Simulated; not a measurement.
# HfBr3: a trial structure relaxed, part 3 of 3

Aim: relax a trial structure of HfBr3 and see where it ends.

DFT PBE, scalar-relativistic, plane waves, PAW. The steps go on from the part before.

**5. Relaxation on the finer mesh**

The end of the coarse run is made exact in the group found at a tolerance of 0.06 Å and reduced to its primitive cell.

Contents of input.yaml:

```yaml
crystal:
  lattice:
    - [5.124549784, 0.0, 0.0]
    - [-2.562274892, 4.4379902959, 0.0]
    - [0.0, 0.0, 5.1902357255]
  atoms:
    - { symbol: Hf, position: [0.0, 0.0, 0.0] }
    - { symbol: Br, position: [0.3333333333, 0.6666666667, 0.0] }
    - { symbol: Br, position: [0.6666666667, 0.3333333333, 0.0] }
    - { symbol: Br, position: [0.0, 0.0, 0.5] }
basis:
  ecutwfc: 420
kpoints:
  mp_grid: { grid: [12, 12, 10] }
hamiltonian:
  xc: pbe
scf:
  occupations: { method: gaussian, width: 0.1 }
output:
  forces: true
  stress: true
  eigenvalues: true
  write_density: true
  write_potential: true
  elf: true
  volumetric_format: npy
relax:
  adjacent_minimum: "off"
  f_tol: 0.01
  max_steps: 80
  cell: { stress_tol: 0.05 }
```

Launch:

```
$ dft run input.yaml --threads 1 --pin off --max-ram 2560MiB --backend cpu --events-out ev --progress --plain --runs-dir out
```

What it wrote:

```text
Warning: RAYON_NUM_THREADS=1 ignored (pool sized by the plan → 1); use --threads N
Engine: dft, x86_64-unknown-linux-gnu
Pseudopotentials: kind: paw
Pseudopotential: Hf, paw, valence charge 26, recommended cutoff 420 eV (normal), Hf.paw
Pseudopotential: Br, paw, valence charge 7, recommended cutoff 420 eV (normal), Br.paw
Functional definition: PBE
  parameter kappa = 0.804
  parameter beta = 0.06672455060314922
  exchange = pbe_x(kappa = kappa, mu = beta*pi^2/3)
  correlation = pbe_c(beta = beta)
Crystal: 4 atoms, lattice volume = 118.040 Å³
Basis set: ecut = 420 eV, 2339 PW (Γ), exchange–correlation on 72×72×72 points (8 copies of the dense FFT grid, shifted against one another)
Bands: 29, of which v1, the nominal top of the filled ones, is band 24 counted from 1 (23 counted from 0)
Symmetry: 24 space group operations
Space group: P6/mmm (ITA 191), of the structure as read, at distance tolerance 4.9e-5 Å
k-points: 114 of 1440
Non-local potential: Hf, projectors of the file, l = 0: 3, l = 1: 2, l = 2: 2, l = 3: 3
Non-local potential: Br, projectors of the file, l = 0: 2, l = 1: 2, l = 2: 2
PAW form: soft (Blöchl's): semilocal exchange-correlation on the pseudo side does not see the compensation charge
PAW one-centre angular grid: Hf, 590 points (default); XC on 64 Gauss nodes
PAW one-centre angular grid: Br, 110 points (default); XC on 64 Gauss nodes
Initial density: superposition of atomic densities (neutral atoms: chi_scale 0, normalization atom), corrected by the library's trained network
Initial wavefunctions: pseudopotential atomic-orbital guess
Functional: x = pbe(κ = 0.804, μ = 0.2195149727645171), c = pbe(β = 0.06672455060314922)
SCF iter   1: F=—  HF=-24074.181822 eV  |F-HF|=—  |Δ(HF+E_count)|=         —  Δρ=3.72e-3  dr2=1.47e-2  ethr=1.77e-3  ⟨swp⟩=6.3  Hψ=13947  notcnv=0
preconditioner: auto → LDOS  [metal: Δε(μ)=0.017 eV  Ē_g=11.709 eV  σ=0.100 eV  W_gap=0.10  n_scr=20 (ndim 8)  ℏωp=21.3 eV  f_vac=0.149  D(μ)=2.87/eV (n_scr^D=20)  β→1.0]
SCF iter   2: F=—  HF=-24074.182113 eV  |F-HF|=—  |Δ(HF+E_count)|=   2.91e-4  Δρ=1.34e-3  dr2=2.10e-3  ethr=3.12e-5  ⟨swp⟩=2.7  Hψ=6591  notcnv=0  defer=15
SCF iter   3: F=—  HF=-24074.181949 eV  |F-HF|=—  |Δ(HF+E_count)|=   1.64e-4  Δρ=3.74e-4  dr2=2.23e-4  ethr=4.47e-6  ⟨swp⟩=2.0  Hψ=5487  notcnv=0  defer=15
SCF iter   4: F=—  HF=-24074.181940 eV  |F-HF|=—  |Δ(HF+E_count)|=   9.10e-6  Δρ=9.89e-5  dr2=1.28e-5  ethr=4.75e-7  ⟨swp⟩=2.0  Hψ=5453  notcnv=0  defer=15
SCF iter   5: F=—  HF=-24074.181920 eV  |F-HF|=—  |Δ(HF+E_count)|=   1.99e-5  Δρ=4.23e-5  dr2=2.97e-6  ethr=2.72e-8  ⟨swp⟩=2.0  Hψ=5923  notcnv=0  defer=15
SCF iter   6: F=—  HF=-24074.181919 eV  |F-HF|=—  |Δ(HF+E_count)|=   9.68e-7  Δρ=2.44e-5  dr2=5.38e-7  ethr=6.31e-9  ⟨swp⟩=2.0  Hψ=5561  notcnv=0  defer=15
SCF iter   7: F=—  HF=-24074.181919 eV  |F-HF|=—  |Δ(HF+E_count)|=   2.57e-7  Δρ=9.24e-6  dr2=1.48e-7  ethr=2.13e-10  ⟨swp⟩=12.8  Hψ=27414  notcnv=0
SCF iter   8: F=-24074.181919 eV  HF=-24074.181919 eV  |F-HF|=1.59e-8  |Δ(HF+E_count)|=   1.15e-8  Δρ=3.38e-6  dr2=2.30e-8  ethr=2.13e-10  ⟨swp⟩=9.1  Hψ=23162  notcnv=0
SCF 1 converged in 8 iterations: F = -24074.181919 eV  dr2 = 2.30e-8
relax step   1: F+E_penalty+E_count = -24074.18191903 eV  Δ(F+E_penalty+E_count) = +0.000e0 eV  max|allowed force component| = 5.181e-16 eV/Å  Δτ_max = 0.0000 Å  P = -0.274 GPa  Ω = 118.040 Å³  (8 SCF iters, dr2 threshold 1.00e-7 eV, accepted)
Crystal: 4 atoms, lattice volume = 117.055 Å³
Basis set: ecut = 420 eV, 2291 PW (Γ), exchange–correlation on 72×72×72 points (8 copies of the dense FFT grid, shifted against one another)
Initial density: handed on by an earlier stage of this run
Initial wavefunctions: those handed on with the density
iter 1 solved again at ethr=6.12e-6 eV; its pass at ethr=3.10e-3 eV (dr2=2.88e-3 eV) is discarded
SCF iter   1: F=—  HF=-24074.183775 eV  |F-HF|=—  |Δ(HF+E_count)|=         —  Δρ=8.89e-4  dr2=2.56e-3  ethr=6.12e-6  ⟨swp⟩=2.2  Hψ=15916  notcnv=0
preconditioner: auto → LDOS  [metal: Δε(μ)=0.020 eV  Ē_g=11.745 eV  σ=0.100 eV  W_gap=0.11  n_scr=20 (ndim 8)  ℏωp=21.4 eV  f_vac=0.147  D(μ)=2.67/eV (n_scr^D=20)  β→1.0]
SCF iter   2: F=—  HF=-24074.183129 eV  |F-HF|=—  |Δ(HF+E_count)|=   6.46e-4  Δρ=6.15e-4  dr2=4.27e-4  ethr=5.44e-6  ⟨swp⟩=2.0  Hψ=4667  notcnv=0
SCF iter   3: F=—  HF=-24074.183050 eV  |F-HF|=—  |Δ(HF+E_count)|=   7.86e-5  Δρ=2.46e-4  dr2=1.45e-4  ethr=9.09e-7  ⟨swp⟩=2.0  Hψ=5693  notcnv=0
SCF iter   4: F=—  HF=-24074.183001 eV  |F-HF|=—  |Δ(HF+E_count)|=   4.94e-5  Δρ=1.12e-4  dr2=2.35e-5  ethr=3.08e-7  ⟨swp⟩=2.3  Hψ=5633  notcnv=0
SCF iter   5: F=—  HF=-24074.182994 eV  |F-HF|=—  |Δ(HF+E_count)|=   6.86e-6  Δρ=4.63e-5  dr2=4.76e-6  ethr=5.01e-8  ⟨swp⟩=2.0  Hψ=5421  notcnv=0
SCF iter   6: F=-24074.182992 eV  HF=-24074.182992 eV  |F-HF|=4.69e-8  |Δ(HF+E_count)|=   1.92e-6  Δρ=9.82e-6  dr2=1.12e-7  ethr=8.51e-10  ⟨swp⟩=9.9  Hψ=29122  notcnv=0
SCF 2 converged in 6 iterations: F = -24074.182992 eV  dr2 = 1.12e-7
relax step   2: F+E_penalty+E_count = -24074.18299225 eV  Δ(F+E_penalty+E_count) = -1.073e-3 eV  max|allowed force component| = 1.480e-16 eV/Å  Δτ_max = 0.0000 Å  P = +0.123 GPa  Ω = 117.055 Å³  energy of the carried Pulay correction = +9.698e-5 eV  (6 SCF iters, dr2 threshold 4.00e-7 eV, accepted)
Crystal: 4 atoms, lattice volume = 117.346 Å³
Basis set: ecut = 420 eV, 2315 PW (Γ), exchange–correlation on 72×72×72 points (8 copies of the dense FFT grid, shifted against one another)
iter 1 solved again at ethr=4.88e-7 eV; its pass at ethr=3.10e-3 eV (dr2=2.29e-4 eV) is discarded
SCF iter   1: F=—  HF=-24074.183161 eV  |F-HF|=—  |Δ(HF+E_count)|=         —  Δρ=2.33e-4  dr2=2.00e-4  ethr=4.88e-7  ⟨swp⟩=2.0  Hψ=15641  notcnv=0
preconditioner: auto → LDOS  [metal: Δε(μ)=0.020 eV  Ē_g=11.741 eV  σ=0.100 eV  W_gap=0.11  n_scr=20 (ndim 8)  ℏωp=21.4 eV  f_vac=0.149  D(μ)=2.66/eV (n_scr^D=20)  β→1.0]
SCF iter   2: F=—  HF=-24074.183110 eV  |F-HF|=—  |Δ(HF+E_count)|=   5.05e-5  Δρ=1.54e-4  dr2=2.65e-5  ethr=4.26e-7  ⟨swp⟩=2.0  Hψ=4355  notcnv=0
SCF iter   3: F=—  HF=-24074.183078 eV  |F-HF|=—  |Δ(HF+E_count)|=   3.19e-5  Δρ=7.00e-5  dr2=1.16e-5  ethr=5.64e-8  ⟨swp⟩=2.0  Hψ=5491  notcnv=0
SCF iter   4: F=—  HF=-24074.183076 eV  |F-HF|=—  |Δ(HF+E_count)|=   1.94e-6  Δρ=2.60e-5  dr2=1.37e-6  ethr=2.47e-8  ⟨swp⟩=2.9  Hψ=6130  notcnv=0
SCF iter   5: F=—  HF=-24074.183076 eV  |F-HF|=—  |Δ(HF+E_count)|=   2.07e-7  Δρ=1.17e-5  dr2=2.48e-7  ethr=2.91e-9  ⟨swp⟩=2.0  Hψ=5508  notcnv=0
SCF iter   6: F=-24074.183076 eV  HF=-24074.183076 eV  |F-HF|=5.52e-9  |Δ(HF+E_count)|=   1.77e-7  Δρ=2.52e-6  dr2=6.07e-9  ethr=9.29e-11  ⟨swp⟩=8.0  Hψ=25843  notcnv=0
SCF 3 converged in 6 iterations: F = -24074.183076 eV  dr2 = 6.07e-9
relax step   3: F+E_penalty+E_count = -24074.18307601 eV  Δ(F+E_penalty+E_count) = -8.376e-5 eV  max|allowed force component| = 5.829e-16 eV/Å  Δτ_max = 0.0000 Å  P = -0.001 GPa  Ω = 117.346 Å³  energy of the carried Pulay correction = +6.794e-5 eV  (6 SCF iters, dr2 threshold 4.37e-8 eV, accepted)
Initial wavefunctions: pseudopotential atomic-orbital guess (no wavefunctions were taken with the density)
iter 1 solved again at ethr=2.34e-7 eV; its pass at ethr=3.10e-3 eV (dr2=1.10e-4 eV) is discarded
SCF iter   1: F=—  HF=-24074.183036 eV  |F-HF|=—  |Δ(HF+E_count)|=         —  Δρ=5.48e-6  dr2=1.49e-8  ethr=2.34e-7  ⟨swp⟩=4.2  Hψ=25182  notcnv=0
eigensolver tolerance schedule: the retry pair's looser diagonalisation over-reported the residual by 7376.45 of it (diagonalisation noise at 1.26 of the residual, at the tolerance the schedule requests for it); recorded, not acted on — ethr = c·dr2/N_el stays at c = 1.0e-1
preconditioner: auto → LDOS  [metal: Δε(μ)=0.020 eV  Ē_g=11.740 eV  σ=0.100 eV  W_gap=0.11  n_scr=20 (ndim 8)  ℏωp=21.4 eV  f_vac=0.148  D(μ)=2.66/eV (n_scr^D=20)  β→1.0]
SCF iter   2: F=—  HF=-24074.183008 eV  |F-HF|=—  |Δ(HF+E_count)|=   2.85e-5  Δρ=4.58e-6  dr2=1.76e-8  ethr=3.18e-11  ⟨swp⟩=3.9  Hψ=9520  notcnv=0
SCF iter   3: F=—  HF=-24074.183008 eV  |F-HF|=—  |Δ(HF+E_count)|=   2.36e-8  Δρ=1.67e-6  dr2=1.05e-9  ethr=3.18e-11  ⟨swp⟩=2.0  Hψ=5991  notcnv=0
SCF iter   4: F=—  HF=-24074.183008 eV  |F-HF|=—  |Δ(HF+E_count)|=  7.71e-10  Δρ=2.93e-7  dr2=1.10e-10  ethr=2.23e-12  ⟨swp⟩=2.0  Hψ=5821  notcnv=0
SCF iter   5: F=-24074.183008 eV  HF=-24074.183008 eV  |F-HF|=1.82e-11  |Δ(HF+E_count)|=  5.82e-11  Δρ=1.12e-7  dr2=1.92e-11  ethr=1.00e-12  ⟨swp⟩=8.4  Hψ=18145  notcnv=0
SCF 4 converged in 5 iterations: F = -24074.183008 eV  dr2 = 1.92e-11
relax step   4: F+E_penalty+E_count = -24074.18300769 eV  Δ(F+E_penalty+E_count) = +6.832e-5 eV  max|allowed force component| = 5.921e-16 eV/Å  Δτ_max = 0.0000 Å  P = -0.001 GPa  Ω = 117.346 Å³  stress off target by 1.92e-3 GPa  SCF on the basis re-selected at this cell (its energy is not comparable with the rows above)  (5 SCF iters)
basis re-selected at this cell: Δ(F+E_penalty+E_count) = +6.832e-5 eV, ΔP = +0.000 GPa vs the last step (what re-selecting the basis moved, of the pressure what is left beyond the Pulay correction that the steps carried, after the strain that the cell walked since its last selection, with what the two solves' SCF thresholds leave and, on support functions, any second-order correction that the steps lacked; it is no measure of the basis error at this ecutwfc). This SCF's stress stands 1.92e-3 GPa from its target on what of the cell is left free (relax.cell.stress_tol is 5.00e-2 GPa) and its largest allowed force component is 5.92e-16 eV/Å (relax.f_tol is 1.00e-2 eV/Å): within both
SCF converged after 5 iterations
Free energy (F): -24074.183008 eV
Harris-Foulkes:  -24074.183008 eV  (|F-HF|=1.82e-11)
Internal energy: -24074.169685 eV  (E = F + TS)
E sigma→0 (E₀):  -24074.176346 eV
Entropy (-TS):   -0.013323 eV (-3.331 meV/atom)
Fermi energy:    8.228080 eV
--- Per-component energies (eV) ---
  E_band       = -333.778446
  E_kinetic    = 820.357819
  E_local      = -8901.828770  (includes V_loc(G=0)·N_el)
  E_nonlocal   = -1034.410504
  E_hartree    = 3980.247063
  E_xc         = -1091.027061
  E_vxc        = -574.021536  (∫ρ·V_xc dr)
  E_paw        = -13664.583823  (= ΣΔE_a)
  E_vpaw       = 1395.629952  (= ΣTr[D̂ρ^β])
  E_aug_tail   = -0.000002  (compensation charges beyond the density's cutoff)
  E_ewald      = -4182.924407
  E_smearing   = -0.013323  (= −TS)
  E_closure    = 0.000000  (closes the sum)
  Σ components = -24074.183008   (vs F -24074.183008, Δ=0.00e0)
--- Forces (eV/Å), atoms counted from 1 ---
  atom   1  Hf     0.00000000     0.00000000     0.00000000
  atom   2  Br    -0.00000000    -0.00000000     0.00000000
  atom   3  Br     0.00000000     0.00000000    -0.00000000
  atom   4  Br     0.00000000    -0.00000000     0.00000000
  max |Σ_I F_I| component: 1.05e-30 eV/Å
--- Stress (GPa, compression-positive) ---
       -0.001916       0.000000       0.000000
        0.000000      -0.001916       0.000000
        0.000000       0.000000       0.000008
  P = ⅓ Tr σ = -0.0013 GPa (-0.013 kbar)
--- Band table (eV; the first three rows and the last of 114) ---
  k-point 0: bands = ["-56.0872", "-24.7451", "-24.7451", "-24.6553", "-9.6785", "-8.7480", "-7.5553", "-6.1186", "-6.0887", "-6.0401", "-6.0351", "-6.0351", "-6.0249", "-6.0249", "1.0029", "1.0029", "2.0407", "3.3936", "3.3936", "3.9258", "4.9581", "4.9581", "4.9973", "7.7082", "7.7082", "8.7040", "9.2592", "10.6153", "10.6153"]
  k-point 1: bands = ["-56.0872", "-24.7450", "-24.7450", "-24.6562", "-9.6700", "-8.7318", "-7.5549", "-6.1186", "-6.0887", "-6.0368", "-6.0351", "-6.0351", "-6.0248", "-6.0248", "1.0046", "1.0046", "1.9498", "3.3913", "3.3913", "3.7227", "4.8836", "4.8836", "4.9860", "7.8674", "7.8674", "8.7284", "9.6931", "10.6162", "10.6162"]
  k-point 2: bands = ["-56.0872", "-24.7450", "-24.7450", "-24.6584", "-9.6486", "-8.6877", "-7.5538", "-6.1186", "-6.0887", "-6.0351", "-6.0351", "-6.0276", "-6.0244", "-6.0244", "1.0092", "1.0092", "1.6840", "3.3322", "3.3847", "3.3847", "4.7157", "4.7157", "4.9568", "8.2744", "8.2744", "8.7596", "10.6184", "10.6184", "10.8157"]
  k-point 113: bands = ["-56.0872", "-24.7492", "-24.7492", "-24.6640", "-8.6335", "-8.6335", "-8.5376", "-6.1246", "-6.1204", "-6.0352", "-6.0352", "-6.0205", "-6.0205", "-5.9971", "-0.1808", "1.3794", "2.4721", "2.4721", "3.0906", "3.0906", "4.5917", "4.5917", "6.0906", "8.6000", "8.6000", "9.5755", "9.5856", "9.5856", "11.8094"]
--- Relaxed structure (3 steps of the walk, 3 accepted, 1 SCFs on fresh bases) ---
  F+E_penalty+E_count = -24074.18300769 eV   max|allowed force component| = 5.921e-16 eV/Å   (the final SCF, on the basis selected at the relaxed cell)
  cell:  # Å, volume = 117.3460 Å³
    - [5.107202107727308, 0.0, 4.023924424071297e-34]
    - [-2.553601053863654, 4.4229667675532784, -2.0525105738828195e-19]
    - [4.075502665178461e-34, -2.4004139255041487e-19, 5.19483315855344]
  atoms:
    - { symbol: Hf, position: [-1.5051541365604434e-35, 1.4917527399610935e-35, -1.448908652612274e-70] }
    - { symbol: Br, position: [0.3333333333333332, 0.6666666666666666, -1.504632769052528e-34] }
    - { symbol: Br, position: [0.6666666666666667, 0.33333333333333326, 1.4444474582904269e-34] }
    - { symbol: Br, position: [-1.1736135598609718e-34, -1.6250033905767303e-34, 0.49999999999999994] }
```

Run time: 4.1 min. Hardware: 1 thread of Intel Xeon at 2.50GHz (Skylake/Cascade Lake), shared host; peak memory 0.61 GiB.

Relaxation path:

| step | energy from step 1 (eV/cell) | largest force component (eV/Å) | pressure (GPa) | volume (Å³) |
| --- | --- | --- | --- | --- |
| 1 | 0.0000 | 0.0000 | -0.27 | 118.04 |
| 2 | -0.0011 | 0.0000 | 0.12 | 117.05 |
| 3 | -0.0012 | 0.0000 | 0.00 | 117.35 |
| 4 | -0.0011 | 0.0000 | 0.00 | 117.35 |

Step 1 is the start. Step 4 repeats the geometry before it on a plane-wave basis chosen anew for that cell, so its energy need not be comparable with the rows above.

|  | before | after | change |
| --- | --- | --- | --- |
| a (Å) | 5.125 | 5.107 | -0.3 % |
| b (Å) | 5.125 | 5.107 | -0.3 % |
| c (Å) | 5.190 | 5.195 | +0.1 % |
| volume (Å³/atom) | 29.51 | 29.34 | -0.6 % |
| shortest distance (Å) | 2.595 | 2.597 | +0.1 % |
| space group (0.01 Å) | P6/mmm | P6/mmm | same |

The run keeps the 24 symmetry operations of the start, so it could not have lowered the symmetry.

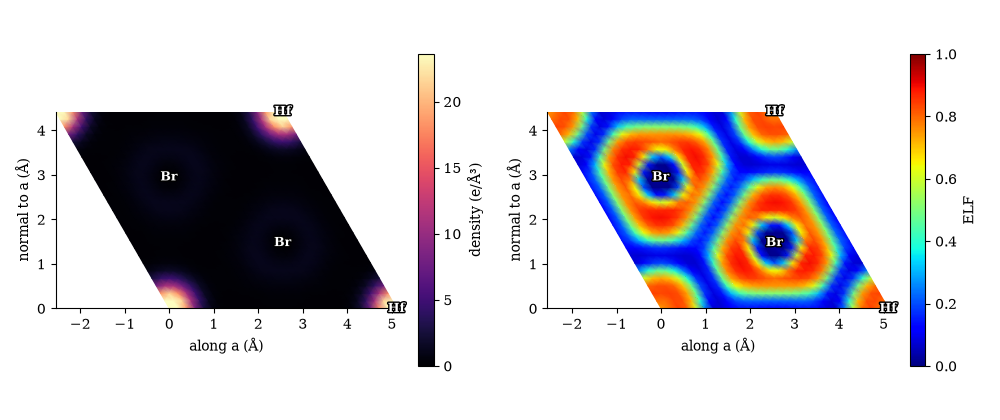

Density (left) and ELF (right) in a lattice plane of the grid's cell (edges 5.11 and 5.11 Å, at 0.000 of the third edge), which holds Hf and Br. Only atoms in the plane are labelled; the density scale stops at 23.61 e/Å³. Both are smooth fields of the valence electrons: close to the nuclei they are not physical.

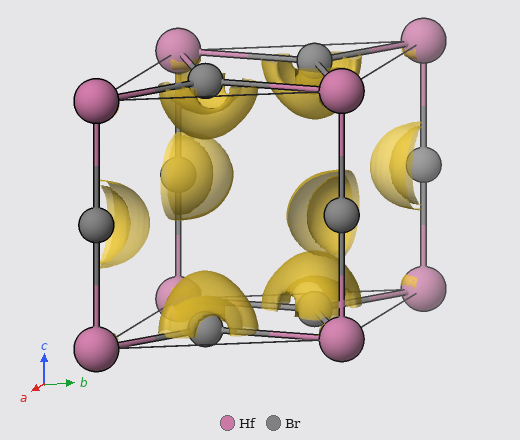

Surface of ELF = 0.84, drawn in one cell.

Outside the cores ELF peaks at 0.91 beside Br, off the lines to its neighbours, 0.8 Å from Br; 0.90 in the shell around Br, 0.9 Å from Br.

**6. Variant: ecutrho_ratio 9, basis.precision f64, n_extra_bands 1, eigensolver.kind davidson**

Contents of input.yaml:

```yaml
crystal:
  lattice:
    - [5.1072021077, 0.0, 0.0]
    - [-2.5536010539, 4.4229667676, 0.0]
    - [0.0, 0.0, 5.1948331586]
  atoms:
    - { symbol: Hf, position: [0.0, 0.0, 0.0] }
    - { symbol: Br, position: [0.3333333333, 0.6666666667, 0.0] }
    - { symbol: Br, position: [0.6666666667, 0.3333333333, 0.0] }
    - { symbol: Br, position: [0.0, 0.0, 0.5] }
basis:
  ecutwfc: 420
  ecutrho_ratio: 9
  precision: f64
kpoints:
  mp_grid: { grid: [12, 12, 10] }
hamiltonian:
  xc: pbe
scf:
  occupations: { method: gaussian, width: 0.1 }
  n_extra_bands: 1
  eigensolver: { kind: davidson }
output:
  forces: true
  eigenvalues: true
  stress: true
```

Launch:

```
$ dft run input.yaml --threads 1 --pin off --max-ram 2560MiB --backend cpu --events-out ev --progress --plain --runs-dir out
```

What it wrote, cut to the lines that bear on the results:

```text
Warning: RAYON_NUM_THREADS=1 ignored (pool sized by the plan → 1); use --threads N
scf.n_extra_bands = 1 over 24 filled bands (N_el = 47.0): the run solves 25 bands
[...]
[... 4 set-up lines as earlier in the session ...]
[...]
Crystal: 4 atoms, lattice volume = 117.346 Å³
[...]
  atom   1  Hf    -0.00000000     0.00000000     0.00000000
  atom   2  Br    -0.00000000    -0.00000000     0.00000000
  atom   3  Br     0.00000000     0.00000000     0.00000000
  atom   4  Br     0.00000000    -0.00000000     0.00000000
[...]
--- Stress (GPa, compression-positive) ---
       -0.001902       0.000000       0.000000
        0.000000      -0.001902       0.000000
        0.000000       0.000000       0.000008
  P = ⅓ Tr σ = -0.0013 GPa (-0.013 kbar)
--- Band table (eV; the first three rows and the last of 114) ---
[... band rows left out ...]
[...]
```

It took 1.8 min on 1 thread of Intel Xeon at 2.50GHz (Skylake/Cascade Lake), shared host; peak memory 0.62 GiB.

| run | ending | energy change | pressure (GPa) | gap (eV) | force (eV/Å) | cycles | time |
| --- | --- | --- | --- | --- | --- | --- | --- |
| step 5 | converged | 0 | 0.0 | 0.00 | 0.00 | - | 4.1 min |
| variant | converged | 0.0 meV/atom | 0.0 | 0.00 | 0.00 | 13 | 1.8 min |

Changing the numerical grids, arithmetic precision, band count and solver hardly moves the energy: 0.0 meV/atom.

**7. Results**

The summary covers parts 1 to 3. Changes of volume or cell count from the first structure of part 1.

| quantity | value |
| --- | --- |
| symmetry at the end (tolerance 0.05 Å) | space group P6/mmm (No. 191) |
| conventional cell | a = 5.107 Å, b = 5.107 Å, c = 5.195 Å, α = 90.00°, β = 90.00°, γ = 120.00° |
| volume | 29.34 Å³/atom |
| energy over the elements | -0.82 eV/atom |
| gap on the mesh | none (metal) |

In words: The symmetry goes from space group P6mm (No. 183) to space group P6/mmm (No. 191), and the volume per atom shrinks by 18.0 % from the first guess. It lies below the elements, which doesn't yet make it stable: competing phases were not computed in this session. No finished test with a distortion of lower symmetry is shown, so the end may be a saddle point. Spin-orbit coupling is left out for Hf. Spin polarisation is off in the runs that give these values; a magnetic solution could lie lower.
